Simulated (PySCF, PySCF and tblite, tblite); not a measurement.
# C₂H₄ClOS−: a path driven as pyramidal inversion, and NMR exchange

Aim: the barrier and rate of pyramidal inversion in C₂H₄ClOS− (`C[S@](=O)[CH-]Cl`), and what it does to NMR lines.

Computed with tblite 0.8.0 (tight binding) and PySCF 2.14.0 (DFT, with response routines of our own); each step states its level. Atoms count from 0 throughout.

### 1 The starting structure

9 atoms, charge -1, multiplicity 1; geometry from: force field or distance geometry start.

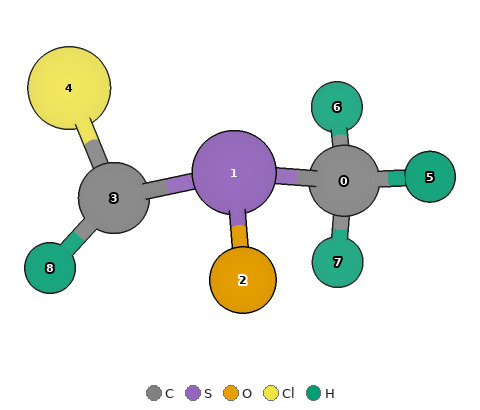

The starting geometry (carbon grey, sulfur purple, oxygen amber, chlorine yellow, hydrogen teal), atoms numbered.

### 2 GFN2-xTB relaxation, start minimum

Job settings and geometry (Å):

```
{"job": {"xc": "GFN2-xTB", "basis": "xTB", "kind": "relax"}, "charge": -1, "multiplicity": 1}
C     -1.104100     0.546500    -0.423700
S      0.224900    -0.338900    -1.254200
O     -0.214600    -1.763700    -1.435000
C      1.340400    -0.390300     0.112400
Cl     2.163900     1.044400     0.530400
H     -1.975300     0.580600    -1.102000
H     -0.797300     1.574600    -0.203400
H     -1.393600     0.038600     0.501500
H      1.769400    -1.285800     0.578100
```

Command:

```bash
$ OMP_NUM_THREADS=1 python ens_run.py task.json out
```

The driver reads the study from task.json and runs its stages one after another.

Log:

```text
step      E/eV     max force
  0    -498.07830    3.022
  1    -498.29287    1.537
  2    -498.38182    1.120
  3    -498.42618    1.230
  4    -498.53856    1.902
  5    -498.60385    1.803
  6    -498.77183    1.355
  7    -498.80641    0.632
  8    -498.81538    0.663
  9    -498.82845    0.287
 10    -498.83340    0.206
 11    -498.83925    0.177
 12    -498.84171    0.165
 13    -498.84447    0.160
 14    -498.84694    0.164
 15    -498.84967    0.198
 16    -498.85214    0.172
 17    -498.85440    0.178
 18    -498.85632    0.133
 19    -498.85802    0.111
 20    -498.85961    0.121
 21    -498.86121    0.127
 22    -498.86278    0.124
 23    -498.86409    0.095
 24    -498.86500    0.097
 25    -498.86558    0.081
 26    -498.86596    0.058
 27    -498.86630    0.073
 28    -498.86674    0.070
 29    -498.86744    0.120
 30    -498.86856    0.150
 31    -498.87007    0.131
 32    -498.87154    0.089
 33    -498.87248    0.077
 34    -498.87295    0.079
 35    -498.87333    0.078
 36    -498.87369    0.062
 37    -498.87396    0.061
 38    -498.87421    0.058
 39    -498.87450    0.068
 40    -498.87493    0.072
 41    -498.87534    0.063
 42    -498.87559    0.038
 43    -498.87568    0.016
 44    -498.87571    0.014
 45    -498.87573    0.011
 46    -498.87574    0.006
 47    -498.87574    0.004
 48    -498.87575    0.004
 49    -498.87575    0.008
 50    -498.87575    0.009
 51    -498.87576    0.006
 52    -498.87576    0.004
 53    -498.87576    0.004
 54    -498.87576    0.005
 55    -498.87577    0.008
 56    -498.87577    0.009
 57    -498.87578    0.008
 58    -498.87579    0.007
 59    -498.87580    0.008
 60    -498.87580    0.009
 61    -498.87581    0.011
 62    -498.87582    0.012
 63    -498.87584    0.012
 64    -498.87585    0.011
 65    -498.87586    0.010
 66    -498.87588    0.011
 67    -498.87590    0.014
 68    -498.87591    0.012
 69    -498.87592    0.005
 70    -498.87593    0.003
```

The energy fell by 0.798 eV, and the atoms moved 0.23 Å (root mean square).

### 3 Relaxed scan, inversion

Job settings and geometry (Å):

```
{"job": {"xc": "GFN2-xTB", "basis": "xTB", "coordinate": [["t", [8, 1, 4, 3], 0.3333333333333333], ["t", [1, 4, 8, 3], 0.3333333333333333], ["t", [4, 8, 1, 3], 0.3333333333333333]], "kind": "drive"}, "charge": -1, "multiplicity": 1}
C     -1.122812     0.579299    -0.438054
S      0.277566    -0.436080    -1.141444
O     -0.273918    -1.816621    -1.292638
C      1.187176    -0.510009     0.399980
Cl     2.043095     1.106105     0.519876
H     -1.902695     0.680047    -1.188517
H     -0.716245     1.549222    -0.173645
H     -1.492508     0.065643     0.442641
H      2.013903    -1.211613     0.175946
```

Log:

```text
point  coordinate     E/eV
  0    -34.600     -498.78996
  1    -24.100     -498.57621
  2    -11.600     -498.42501
  3      0.500     -498.41134
  4     12.000     -498.48754
  5     23.000     -498.60590
  6     33.300     -498.70833
  7     42.300     -498.72762
```

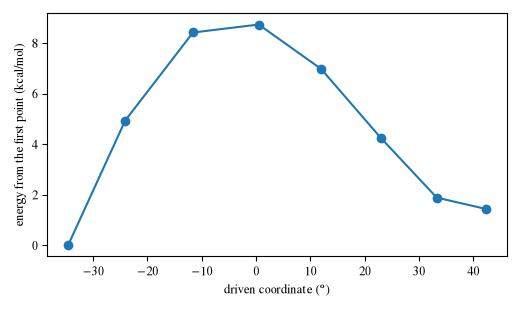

Energy along the scan.

### 4 Nudged elastic band, leg 1

Job settings and geometry (Å):

```
{"job": {"xc": "GFN2-xTB", "basis": "xTB", "kind": "neb"}, "charge": -1, "multiplicity": 1}
C     -1.122812     0.579299    -0.438054
S      0.277566    -0.436080    -1.141444
O     -0.273918    -1.816621    -1.292638
C      1.187176    -0.510009     0.399980
Cl     2.043095     1.106105     0.519876
H     -1.902695     0.680047    -1.188517
H     -0.716245     1.549222    -0.173645
H     -1.492508     0.065643     0.442641
H      2.013903    -1.211613     0.175946
```

Log:

```text
image   E - E0 / eV
  0       0.0000
  1       0.0146
  2       0.0681
  3       0.4722
  4       0.2259
  5       0.1515
  6       0.1397
```

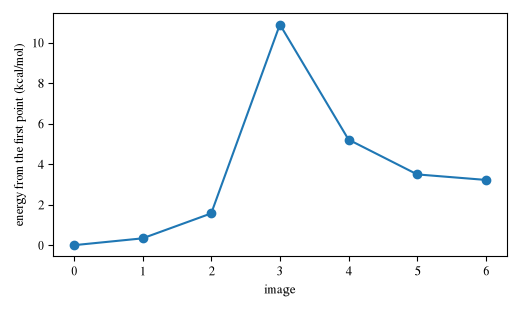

Energy along the band.

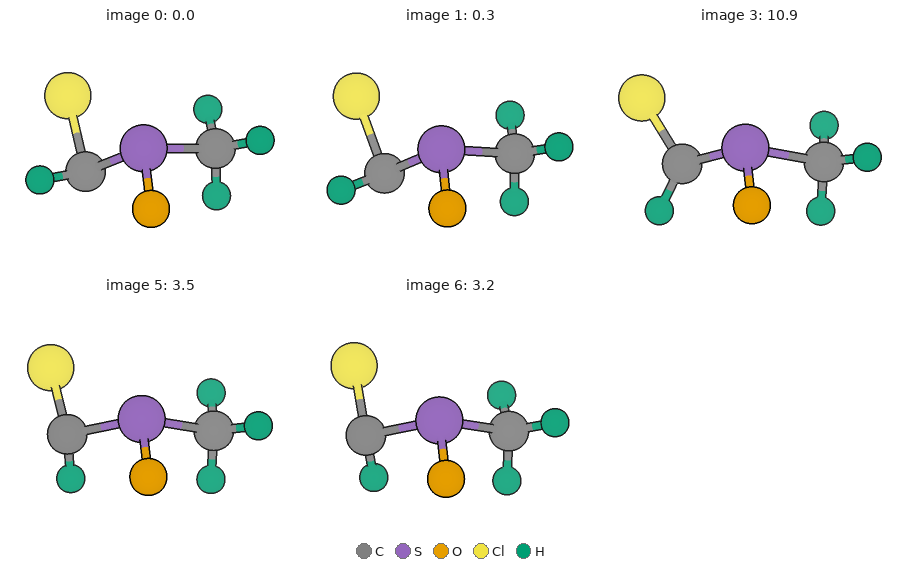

Images along the band, with energies in kcal/mol.

### 5 Saddle search, leg 1

Job settings and geometry (Å):

```
{"job": {"xc": "GFN2-xTB", "basis": "xTB", "kind": "saddle"}, "charge": -1, "multiplicity": 1}
C     -1.258429     0.537387    -0.108940
S      0.375711    -0.240868    -0.882504
O     -0.127230    -1.620656    -1.153276
C      1.437423    -0.362638     0.403666
Cl     2.650581     0.884665     0.606222
H     -2.033934     0.552120    -0.867826
H     -1.027622     1.544182     0.223590
H     -1.556489    -0.087721     0.724971
H      1.539989    -1.206471     1.054096
```

Log:

```text
step      E/eV     max force
  0    -498.40369   0.0467
  1    -498.40431   0.0122
  2    -498.40432   0.0010
lowest wavenumbers (cm-1): -587.2 102.2 113.5 175.3 260.8 315.1
```

Point group C1; 1 imaginary mode, 587i cm⁻¹, carried by H8, C3. Steps downhill from it reached both ends.

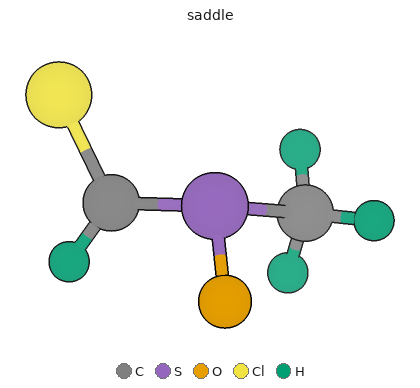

The saddle point.

### 6 DFT refinement, start: PBE0-D3(BJ)/def2-SVP

Job settings and geometry (Å):

```
{"job": {"xc": "PBE0", "basis": "def2-SVP", "kind": "refine"}, "charge": -1, "multiplicity": 1}
C     -1.122812     0.579299    -0.438054
S      0.277566    -0.436080    -1.141444
O     -0.273918    -1.816621    -1.292638
C      1.187176    -0.510009     0.399980
Cl     2.043095     1.106105     0.519876
H     -1.902695     0.680047    -1.188517
H     -0.716245     1.549222    -0.173645
H     -1.492508     0.065643     0.442641
H      2.013903    -1.211613     0.175946
```

Log:

```text
step      E/eV     max force
  0    -27519.18044   1.4215
  1    -27519.27375   0.1694
  2    -27519.27391   0.1162
  3    -27519.27497   0.0813
  4    -27519.27627   0.0387
  5    -27519.27643   0.0122
```

Wall time 25 s (1 thread of AMD EPYC 7B13, shared host); peak memory 0.5 GiB.

The energy fell by 0.096 eV, and the atoms moved 0.07 Å (root mean square).

DFT refinement, saddle of leg 1: PBE0-D3(BJ)/def2-SVP:

Job settings and geometry (Å):

```
{"job": {"xc": "PBE0", "basis": "def2-SVP", "kind": "refine"}, "charge": -1, "multiplicity": 1}
C     -1.259477     0.539953    -0.107251
S      0.370070    -0.251182    -0.881532
O     -0.127190    -1.636358    -1.131447
C      1.444241    -0.368813     0.393088
Cl     2.625685     0.905276     0.615908
H     -2.022986     0.571513    -0.877699
H     -1.013705     1.540779     0.233165
H     -1.575992    -0.083890     0.721001
H      1.559356    -1.217278     1.034768
```

Log:

```text
step      E/eV     max force
  0    -27518.92864   1.8556
  1    -27519.06042   0.5753
  2    -27519.09135   0.3577
  3    -27519.11386   0.2775
  4    -27519.13383   0.3503
  5    -27519.13565   0.7981
  6    -27519.13233   0.4969
  7    -27519.13014   0.4732
  8    -27519.12790   0.5530
  9    -27519.13420   0.5424
 10    -27519.14924   0.3256
 11    -27519.14544   0.5783
 12    -27519.14908   0.2787
 13    -27519.14273   0.4250
 14    -27519.14505   0.3486
 15    -27519.14438   0.1539
 16    -27519.14379   0.1410
 17    -27519.14442   0.1744
 18    -27519.13308   0.8565
 19    -27519.14483   0.0371
 20    -27519.14494   0.0220
 21    -27519.14498   0.0297
 22    -27519.14502   0.0215
 23    -27519.14499   0.0351
 24    -27519.14489   0.0554
```

It took 1.7 min on 1 thread of AMD EPYC 7B13, shared host; peak memory 0.5 GiB.

**What went wrong.** The run ended before it met its thresholds. Numbers from the part that failed are no properties of the molecule.

### 7 Shieldings, start: PBE0/pcSseg-1 in tetrahydrofuran

Job settings and geometry (Å):

```
{"job": {"kind": "nmr", "xc": "PBE0", "basis": "pcSseg-1", "solvent": "tetrahydrofuran", "pop": false}, "charge": -1, "multiplicity": 1}
C     -1.122812     0.579299    -0.438054
S      0.277566    -0.436080    -1.141444
O     -0.273918    -1.816621    -1.292638
C      1.187176    -0.510009     0.399980
Cl     2.043095     1.106105     0.519876
H     -1.902695     0.680047    -1.188517
H     -0.716245     1.549222    -0.173645
H     -1.492508     0.065643     0.442641
H      2.013903    -1.211613     0.175946
```

Log:

```text
coarse grid: 8992 points
cycle   1  E = -1011.5462588152  dE =  5.308e-01  |g| = 8.601e-01  |ddm| = 2.938e+00
cycle   2  E = -1011.2025670001  dE =  3.437e-01  |g| = 1.569e+00  |ddm| = 2.704e+00
cycle   3  E = -1011.6812726324  dE = -4.787e-01  |g| = 1.968e-01  |ddm| = 2.120e+00
cycle   4  E = -1011.6894851904  dE = -8.213e-03  |g| = 6.979e-02  |ddm| = 2.641e-01
cycle   5  E = -1011.6906179839  dE = -1.133e-03  |g| = 1.998e-02  |ddm| = 7.942e-02
cycle   6  E = -1011.6907066248  dE = -8.864e-05  |g| = 5.015e-03  |ddm| = 2.516e-02
cycle   7  E = -1011.6907117834  dE = -5.159e-06  |g| = 1.878e-03  |ddm| = 6.606e-03
final grid: 78608 points
cycle   8  E = -1011.7327108383  dE = -1.014e-05  |g| = 1.078e-02  |ddm| = 2.175e-02
cycle   9  E = -1011.7326750835  dE =  3.575e-05  |g| = 1.682e-02  |ddm| = 2.536e-02
cycle  10  E = -1011.7327347149  dE = -5.963e-05  |g| = 2.226e-03  |ddm| = 1.670e-02
cycle  11  E = -1011.7327356199  dE = -9.050e-07  |g| = 2.682e-04  |ddm| = 1.943e-03
cycle  12  E = -1011.7327356362  dE = -1.627e-08  |g| = 5.214e-05  |ddm| = 2.614e-04
cycle  13  E = -1011.7327356368  dE = -6.257e-10  |g| = 2.297e-05  |ddm| = 9.621e-05
converged SCF energy = -1011.7327356368

GIAO shielding tensors (ppm)
atom      isotropic    diamagn.    paramagn.     s11        s22        s33       span
  0 C      134.984     252.592    -117.608     94.515    123.520    186.915     92.400
  1 S      137.590    1051.165    -913.575     50.639     73.981    288.151    237.512
  2 O      284.546     398.867    -114.321    123.836    305.923    423.879    300.043
  3 C      107.252     250.009    -142.757     75.481    105.088    141.187     65.707
  4 Cl     966.828    1147.301    -180.474    828.831    967.146   1104.505    275.674
  5 H       29.350      29.588      -0.238     25.589     27.567     34.894      9.306
  6 H       29.264      30.001      -0.737     24.603     29.846     33.343      8.740
  7 H       30.447      30.204       0.243     27.329     29.869     34.141      6.812
  8 H       28.241      31.704      -3.463     22.888     29.399     32.436      9.548
```

Wall time 6.2 s (1 thread of AMD EPYC 7B13, shared host); peak memory 0.65 GiB.

This run: HOMO -4.05 eV, LUMO 1.87 eV.

### 8 Shieldings, saddle of leg 1: PBE0/pcSseg-1 in tetrahydrofuran

Job settings and geometry (Å):

```
{"job": {"kind": "nmr", "xc": "PBE0", "basis": "pcSseg-1", "solvent": "tetrahydrofuran", "pop": false}, "charge": -1, "multiplicity": 1}
C     -1.259477     0.539953    -0.107251
S      0.370070    -0.251182    -0.881532
O     -0.127190    -1.636358    -1.131447
C      1.444241    -0.368813     0.393088
Cl     2.625685     0.905276     0.615908
H     -2.022986     0.571513    -0.877699
H     -1.013705     1.540779     0.233165
H     -1.575992    -0.083890     0.721001
H      1.559356    -1.217278     1.034768
```

Log:

```text
coarse grid: 8992 points
cycle   1  E = -1011.5321377041  dE =  6.490e-01  |g| = 8.626e-01  |ddm| = 3.088e+00
cycle   2  E = -1011.2329672025  dE =  2.992e-01  |g| = 1.503e+00  |ddm| = 2.872e+00
cycle   3  E = -1011.6667208743  dE = -4.338e-01  |g| = 2.003e-01  |ddm| = 2.253e+00
cycle   4  E = -1011.6753652934  dE = -8.644e-03  |g| = 6.320e-02  |ddm| = 2.551e-01
cycle   5  E = -1011.6762838319  dE = -9.185e-04  |g| = 1.858e-02  |ddm| = 7.613e-02
cycle   6  E = -1011.6763580979  dE = -7.427e-05  |g| = 4.990e-03  |ddm| = 2.375e-02
cycle   7  E = -1011.6763630134  dE = -4.915e-06  |g| = 2.162e-03  |ddm| = 6.893e-03
final grid: 78608 points
cycle   8  E = -1011.7183655410  dE = -1.264e-05  |g| = 1.078e-02  |ddm| = 2.291e-02
cycle   9  E = -1011.7183293573  dE =  3.618e-05  |g| = 1.680e-02  |ddm| = 2.650e-02
cycle  10  E = -1011.7183903733  dE = -6.102e-05  |g| = 1.923e-03  |ddm| = 1.732e-02
cycle  11  E = -1011.7183910253  dE = -6.520e-07  |g| = 2.898e-04  |ddm| = 1.770e-03
cycle  12  E = -1011.7183910428  dE = -1.755e-08  |g| = 8.956e-05  |ddm| = 3.617e-04
cycle  13  E = -1011.7183910446  dE = -1.823e-09  |g| = 3.700e-05  |ddm| = 1.458e-04
cycle  14  E = -1011.7183910450  dE = -3.531e-10  |g| = 7.428e-06  |ddm| = 4.980e-05
converged SCF energy = -1011.7183910450

GIAO shielding tensors (ppm)
atom      isotropic    diamagn.    paramagn.     s11        s22        s33       span
  0 C      124.265     253.655    -129.390     88.838     99.144    184.813     95.975
  1 S      113.288    1049.440    -936.152     18.957    110.682    210.225    191.268
  2 O      259.772     400.686    -140.914     89.478    224.419    465.418    375.940
  3 C      150.854     255.895    -105.041    104.246    153.844    194.474     90.228
  4 Cl     965.624    1146.106    -180.482    843.677    933.357   1119.837    276.160
  5 H       29.397      30.959      -1.562     26.422     27.354     34.416      7.994
  6 H       30.032      31.065      -1.034     28.027     28.971     33.097      5.070
  7 H       30.711      31.507      -0.795     28.004     31.225     32.906      4.902
  8 H       29.191      32.482      -3.291     23.112     30.392     34.068     10.956
```

Wall time 6.4 s (1 thread of AMD EPYC 7B13, shared host); peak memory 0.66 GiB.

Key values: HOMO -3.47 eV, LUMO 2.20 eV.

### 9 Shieldings, end: PBE0/pcSseg-1 in tetrahydrofuran

Job settings and geometry (Å):

```
{"job": {"kind": "nmr", "xc": "PBE0", "basis": "pcSseg-1", "solvent": "tetrahydrofuran", "pop": false}, "charge": -1, "multiplicity": 1}
C     -1.101265     0.494117    -0.368512
S      0.346319    -0.335720    -1.275191
O     -0.154589    -1.717328    -1.533937
C      1.619612    -0.569214    -0.077069
Cl     2.289288     1.079755     0.287970
H     -1.908845     0.643216    -1.078040
H     -0.740499     1.443745     0.012374
H     -1.419352    -0.157020     0.439498
H      1.156267    -0.897011     0.866889
```

Log:

```text
coarse grid: 8992 points
cycle   1  E = -1011.5483870441  dE =  5.364e-01  |g| = 8.610e-01  |ddm| = 2.941e+00
cycle   2  E = -1011.2134476022  dE =  3.349e-01  |g| = 1.556e+00  |ddm| = 2.806e+00
cycle   3  E = -1011.6834568932  dE = -4.700e-01  |g| = 1.906e-01  |ddm| = 2.252e+00
cycle   4  E = -1011.6912718034  dE = -7.815e-03  |g| = 6.335e-02  |ddm| = 2.379e-01
cycle   5  E = -1011.6921853621  dE = -9.136e-04  |g| = 1.851e-02  |ddm| = 7.114e-02
cycle   6  E = -1011.6922618412  dE = -7.648e-05  |g| = 4.605e-03  |ddm| = 2.251e-02
cycle   7  E = -1011.6922658965  dE = -4.055e-06  |g| = 1.953e-03  |ddm| = 6.295e-03
final grid: 78608 points
cycle   8  E = -1011.7341831045  dE = -1.020e-05  |g| = 1.071e-02  |ddm| = 2.276e-02
cycle   9  E = -1011.7341497550  dE =  3.335e-05  |g| = 1.644e-02  |ddm| = 2.524e-02
cycle  10  E = -1011.7342069478  dE = -5.719e-05  |g| = 2.096e-03  |ddm| = 1.660e-02
cycle  11  E = -1011.7342077360  dE = -7.882e-07  |g| = 2.509e-04  |ddm| = 1.823e-03
cycle  12  E = -1011.7342077493  dE = -1.337e-08  |g| = 6.760e-05  |ddm| = 2.742e-04
cycle  13  E = -1011.7342077503  dE = -9.945e-10  |g| = 2.887e-05  |ddm| = 9.638e-05
converged SCF energy = -1011.7342077503

GIAO shielding tensors (ppm)
atom      isotropic    diamagn.    paramagn.     s11        s22        s33       span
  0 C      140.277     253.584    -113.307    104.390    128.298    188.144     83.754
  1 S      141.637    1050.989    -909.352     48.891     74.936    301.085    252.194
  2 O      272.250     399.485    -127.235    121.674    246.727    448.348    326.673
  3 C      114.373     255.003    -140.630     85.563    110.462    147.094     61.532
  4 Cl     969.171    1147.398    -178.227    864.560    935.539   1107.414    242.854
  5 H       29.274      30.040      -0.766     25.901     27.391     34.530      8.629
  6 H       29.147      30.489      -1.342     24.836     29.470     33.134      8.298
  7 H       30.632      31.045      -0.413     27.703     29.679     34.515      6.812
  8 H       28.377      31.543      -3.166     23.584     28.688     32.858      9.273
```

Wall time 6.1 s (1 thread of AMD EPYC 7B13, shared host); peak memory 0.66 GiB.

Key values: HOMO -4.33 eV, LUMO 1.91 eV.

### 10 Barriers, rates and exchange

Job settings and geometry (Å):

```
{"job": {"smiles": "CS(=O)[CH-]Cl", "charge": -1, "mult": 1, "motion": "inversion", "what": "anion", "atoms": [3], "drives": [{"terms": [["t", [8, 1, 4, 3], 0.3333333333333333], ["t", [1, 4, 8, 3], 0.3333333333333333], ["t", [4, 8, 1, 3], 0.3333333333333333]], "neg": true, "n": 8}], "study": "path", "level": {"kind": "nmr", "xc": "PBE0", "basis": "pcSseg-1", "solvent": "tetrahydrofuran"}, "fields": [60, 90, 270], "first": 1, "seed": 931, "refine": {"xc": "PBE0", "basis": "def2-SVP"}, "kind": "path"}, "charge": -1, "multiplicity": 1}
C     -1.122812     0.579299    -0.438054
S      0.277566    -0.436080    -1.141444
O     -0.273918    -1.816621    -1.292638
C      1.187176    -0.510009     0.399980
Cl     2.043095     1.106105     0.519876
H     -1.902695     0.680047    -1.188517
H     -0.716245     1.549222    -0.173645
H     -1.492508     0.065643     0.442641
H      2.013903    -1.211613     0.175946
```

Log:

```text
stationary points (kcal/mol above the start)
  n  kind          group   xTB      DFT    lowest mode
  0  minimum      C1       0.00     0.00      90.0
  1  saddle       C1      10.88     9.24    -587.2
  2  minimum      C1       3.22    -0.90      87.8

GFN2-xTB energies: T/K, barrier G, reaction G (kcal/mol), k forward, k back (1/s)
 150.00     9.93     2.88     0.0105        163
 200.00     9.92     2.85       59.5   7.81e+04
 250.00     9.91     2.83   1.12e+04   3.32e+06
 298.15     9.91     2.80   3.41e+05   3.85e+07
 350.00     9.90     2.77    4.8e+06   2.57e+08
 400.00     9.90     2.74   3.26e+07   1.02e+09
 500.00     9.90     2.67   4.88e+08   7.16e+09

PBE0/pcSseg-1 + D3(BJ), IEF-PCM tetrahydrofuran energies: T/K, barrier G, reaction G (kcal/mol), k forward, k back (1/s)
 150.00     8.30    -1.24       2.55     0.0398
 200.00     8.29    -1.26   3.67e+03        153
 250.00     8.28    -1.29   3.03e+05   2.26e+04
 298.15     8.27    -1.32    5.4e+06   5.86e+05
 350.00     8.26    -1.35   5.06e+07   7.29e+06
 400.00     8.26    -1.38   2.56e+08   4.51e+07
 500.00     8.27    -1.45   2.54e+09   5.91e+08
```

Barriers by level (kcal/mol; entropies in cal/(mol K)). Zero-point and thermal terms come from xTB in every row. ΔG‡ leaves symmetry out; the rate counts one path; effective ΔG‡, where given, is the barrier that would give that rate by Eyring's equation alone:

```csv
level,ΔE‡,with zero-point,ΔH‡,ΔS‡,ΔG‡ (298 K),ΔE of reaction,k at 298 K (1/s),effective ΔG‡
GFN2-xTB,10.88,9.95,9.93,0.1,9.91,3.22,3.4e+05,9.91
"PBE0/pcSseg-1 + D3(BJ), IEF-PCM tetrahydrofuran",9.24,8.32,8.30,0.1,8.27,-0.90,5.4e+06,8.27
```

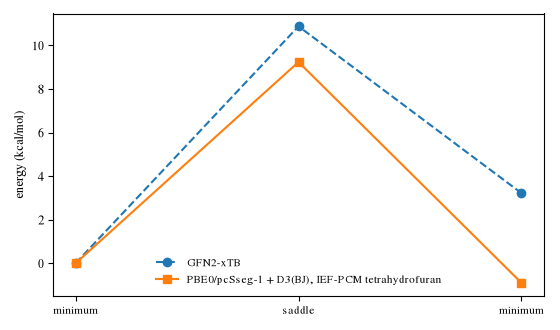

The xTB stationary points, at both levels.

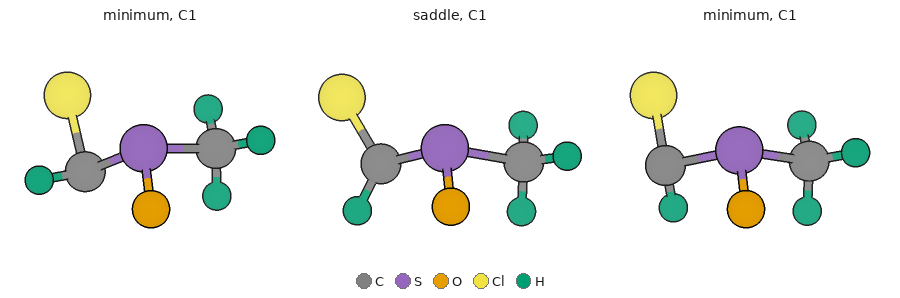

The stationary points in order.

Sites that the driver pairs across this motion, and where their lines would merge (no couplings; faster rotations or exchange between molecules can average them sooner):

```csv
nucleus,sites: shielding (ppm),proton frequency (MHz),spread (Hz),coalescence (K),lines at 298 K
¹³C,C3: 107.3; C3 (end): 114.4,60,108,not given,–
¹³C,C3: 107.3; C3 (end): 114.4,90,161,not given,–
¹³C,C3: 107.3; C3 (end): 114.4,270,484,not given,–
¹⁷O,O2: 284.5; O2 (end): 272.2,60,100,not given,–
¹⁷O,O2: 284.5; O2 (end): 272.2,90,150,not given,–
¹⁷O,O2: 284.5; O2 (end): 272.2,270,450,not given,–
¹³C,C0: 135.0; C0 (end): 140.3,60,80,not given,–
¹³C,C0: 135.0; C0 (end): 140.3,90,120,not given,–
¹³C,C0: 135.0; C0 (end): 140.3,270,360,not given,–
¹H,H8: 28.24; H8 (end): 28.38,60,8,not given,–
¹H,H8: 28.24; H8 (end): 28.38,90,12,not given,–
¹H,H8: 28.24; H8 (end): 28.38,270,37,not given,–
```

A dash: the driver gave no coalescence for this row (it judged the minor form too scarce).

Rows that set an atom against itself at the end compare its shielding in the two forms.

Lines of quadrupolar nuclei are broad, so their coalescence could hardly be seen.

### 11 What came out

```
                                                 quantity                             value
barrier (PBE0/pcSseg-1 + D3(BJ), IEF-PCM tetrahydrofuran)  ΔE‡ 9.2, ΔG‡(298 K) 8.3 kcal/mol
                                       barrier (GFN2-xTB)                 ΔE‡ 10.9 kcal/mol
                                            rate at 298 K                       5.4e+06 s⁻¹
                                          end of the path      -0.9 kcal/mol from the start
                  stages that failed or stayed incomplete                                 1
```

DFT puts the top 9.2 kcal/mol above the start (xTB: 10.9); the rate from the DFT barrier is 5.4e+06 s⁻¹ at 298 K. An error of 1.4 kcal/mol changes that rate tenfold. The DFT refinement failed, so xTB geometries stand.
